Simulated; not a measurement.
## NaVSe3 (model cell, started as cubic perovskite with V in the octahedra), mode at q = (0, 0, -0.5) of 128.8i cm⁻¹, pattern of space group no. 63: energy from the parent against largest atomic shift, fitted and tested on a withheld row

System: NaVSe3 (model cell, started as cubic perovskite with V in the octahedra), mode at q = (0, 0, -0.5) of 128.8i cm⁻¹, pattern of space group no. 63, 2 Na, 2 V and 6 Se in the cell. Cell as run: a = 4.899, b = 4.899, c = 9.798 Å, angles 90.0, 90.0, 90.0°, 10 atoms. From the study “NaVSe3 (model cell, started as cubic perovskite with V in the octahedra): following an unstable mode”.

Method: DFT PBE, scalar-relativistic, plane waves, PAW. Settings shared by all rows: cutoff 420 eV, Methfessel-Paxton occupations, smearing width 0.15 eV. Each path keeps the symmetry of its pattern, so a lower phase may lie along a pattern not tried. The phonon runs are without spin polarisation, although V often carries a moment. The volume moved by more than a tenth on the k mesh of the start, so the energy gain is rough. A phonon run warned that its eigensolver left some bands unconverged in a pass. The starting cell was built on a prototype and not taken from a measurement, so the phase need not exist.

Computed values, one withheld:

```tsv
largest atomic shift (Å)	energy from the parent (meV/atom)
0	0.00
0.04	-0.62
0.08	-2.41
0.14	-7.18
0.22	?
0.32	-28.41
0.45	-23.00
0.6	22.97
```

Choose a law, fit it, and give the withheld energy from the parent (largest atomic shift = 0.22 Å).

**Law.** Measured from the parent, where it is zero, the energy is expanded in even powers of the amplitude, as for a mode whose two signs are alike. In symbols, E = c2 u² + c4 u⁴ + c6 u⁶, with energy from the parent in meV/atom.

**Fit.** Least squares on 6 rows gives c2 = -466.042, c4 = 2072.55 and c6 = -1668.14.

```tsv
largest atomic shift (Å)	computed	fit	computed − fit
0.04	-0.62	-0.740	0.120
0.08	-2.41	-2.898	0.488
0.14	-7.18	-8.351	1.171
0.32	-28.41	-27.782	-0.628
0.45	-23.00	-23.238	0.238
0.6	22.97	22.999	-0.029
```

The quadratic term is negative, so the parent is unstable along this mode; the fit's minimum lies at u = 0.366 Å, 29.2 meV/atom down.

**Prediction.** At largest atomic shift = 0.22 Å the law predicts -17.890 meV/atom. The computed value is -17.61 meV/atom, 0.280 above the prediction (1.6 % of it). The row lies between fitted rows, so this is an interpolation. The miss is smaller than the rms residual of the fit, 0.588.

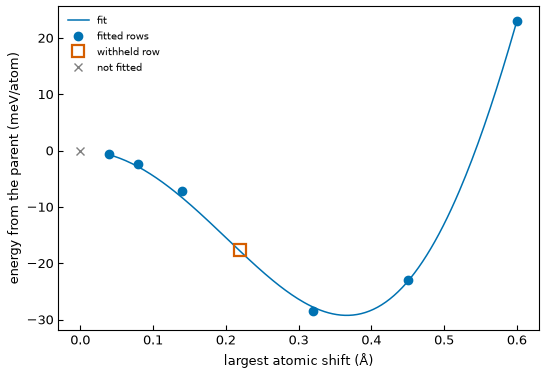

The rows, the fitted law and the withheld row.

Measured cost of this study's runs, whether or not they are used above (PBE, NaVSe3, cutoff 420 eV), all on 8 threads of Arm Neoverse N1, shared host:

| run | atoms | k-mesh | q-mesh | runs | wall time |
| --- | --- | --- | --- | --- | --- |
| SCF | 5 | 4×4×4 | – | 1 | 2.9 s |
| cell relaxation | 5 | 6×6×6 | – | 5 | 11 s to 6.7 min each |
| DFPT phonons | 5 | 6×6×6 | 2×2×2 | 1 | 6.6 min |
| SCF | 10 | 6×6×6 | – | 14 | 5 to 16 s each |
| cell relaxation | 10 | 6×6×6 | – | 4 | 51 s to 2.3 min each |
| DFPT phonons | 10 | 6×6×6 | – | 3 | 19 to 30 min each |
| SCF | 5 | 6×6×6 | – | 26 | 1.8 to 12 s each |
| DFPT phonons | 5 | 6×6×6 | – | 2 | 91 s to 1.7 min each |
| DFPT phonons and Raman tensors | 5 | 6×6×6 | – | 1 | 20 min |
| SCF | 10 | 6×6×4 | – | 8 | 7 to 9.5 s each |

[Logs are printed without paths, hosts, clocks, repeated set-up lines and the standing remarks that a program may print on its own settings, such as how far it seeks lower states.]

[Hosts, paths, dates, database ids (printed as entryN), source tags and the programs' standing remarks are cut or masked in the printed files.]
